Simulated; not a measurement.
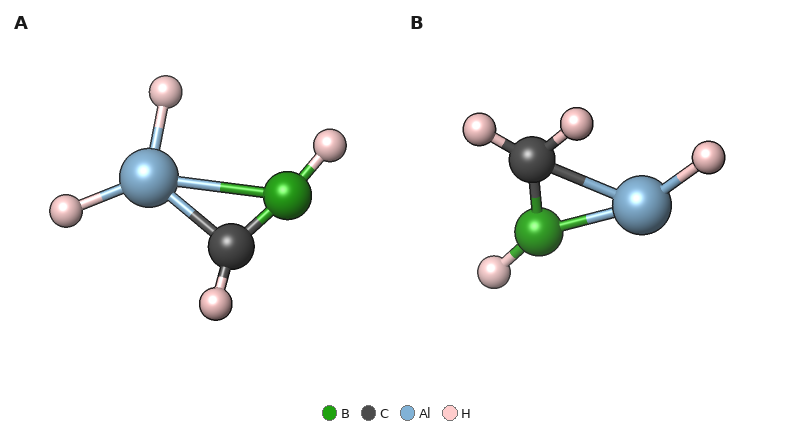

2 stationary structures of one formula. Geometries: PBE0-D4/def2-TZVP. Electronic energies: r2SCAN-D4/def2-TZVPP, without zero-point energy. No frequency run is at hand to confirm each as a minimum. Each is one conformer, not always the lowest.

### Which structure is the most stable?

A is lowest (Cs); B lies 29.3 kJ/mol above it (Cs).

Give E(B) − E(A) in kJ/mol at these levels too: ωB97M-V/def2-TZVPP; r2SCAN-D4/def2-TZVPP; PBE0-D4/def2-TZVP; PBE-D4/def2-TZVPP; B3LYP-D4/def2-TZVPP; PBE0-D4/def2-TZVPP; RHF-CCSD(T) (frozen core)/def2-TZVPP.

```json
{"level": "ωB97M-V/def2-TZVPP", "E(B) − E(A) (kJ/mol)": "+38.1"}
{"level": "r2SCAN-D4/def2-TZVPP", "E(B) − E(A) (kJ/mol)": "+29.3"}
{"level": "PBE0-D4/def2-TZVP", "E(B) − E(A) (kJ/mol)": "+23.5"}
{"level": "PBE-D4/def2-TZVPP", "E(B) − E(A) (kJ/mol)": "+16.0"}
{"level": "B3LYP-D4/def2-TZVPP", "E(B) − E(A) (kJ/mol)": "+41.8"}
{"level": "PBE0-D4/def2-TZVPP", "E(B) − E(A) (kJ/mol)": "+22.8"}
{"level": "RHF-CCSD(T) (frozen core)/def2-TZVPP", "E(B) − E(A) (kJ/mol)": "+37.5"}
```

Run times: 14 timed runs behind this (inputs of 7 atoms) took 1.2 to 17 s of wall time each (median 2.6 s), on 2 threads of Arm Neoverse V2. Among them: PBE-D4/def2-TZVPP (2 runs), 1.2 s each; PBE0-D4/def2-TZVP relaxation, 17 s. This isn't a like-for-like benchmark. The hosts were shared with other jobs. The program was a development build.
